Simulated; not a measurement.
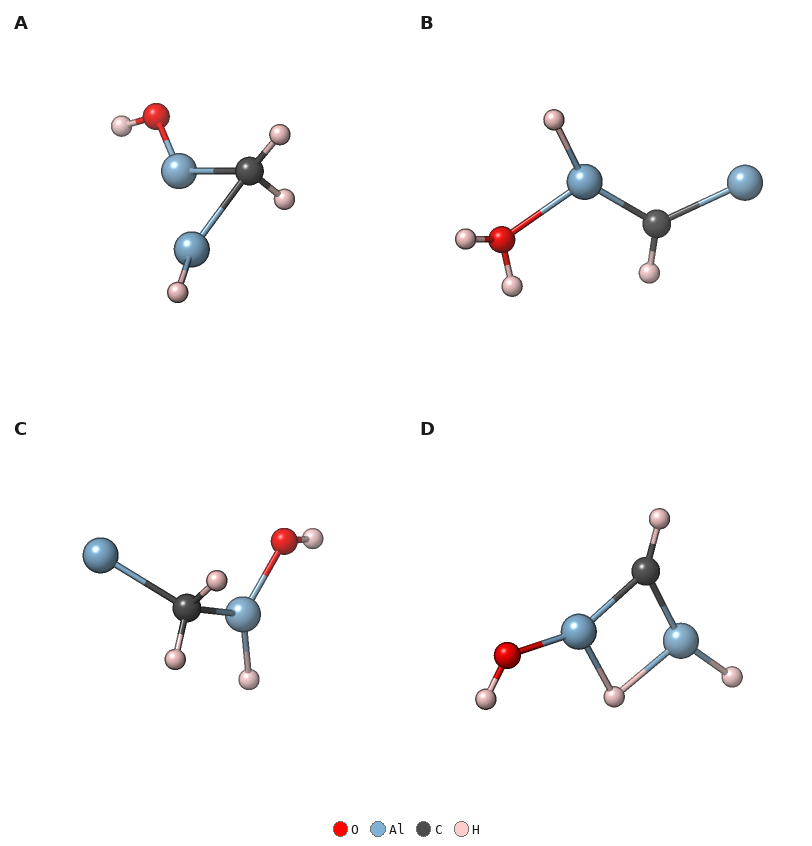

4 stationary structures of one formula. Geometries: PBE0-D4/def2-TZVP. Electronic energies: ωB97M-V/def2-TZVPP, without zero-point energy. No frequency run is at hand to confirm each as a minimum. Each is one conformer, not always the lowest.

Rank them by energy, lowest first.

C is lowest (C1); D lies 75.6 kJ/mol above it (Cs), A lies 106.4 kJ/mol above it (C1), B lies 265.4 kJ/mol above it (C1).

Run times: 4 timed runs behind this (wB97M-V/def2-TZVPP; inputs of 8 atoms) needed 11 to 12 s of wall time each, on 2 threads of Arm Neoverse V2. The hosts were shared, and the program was a development build.
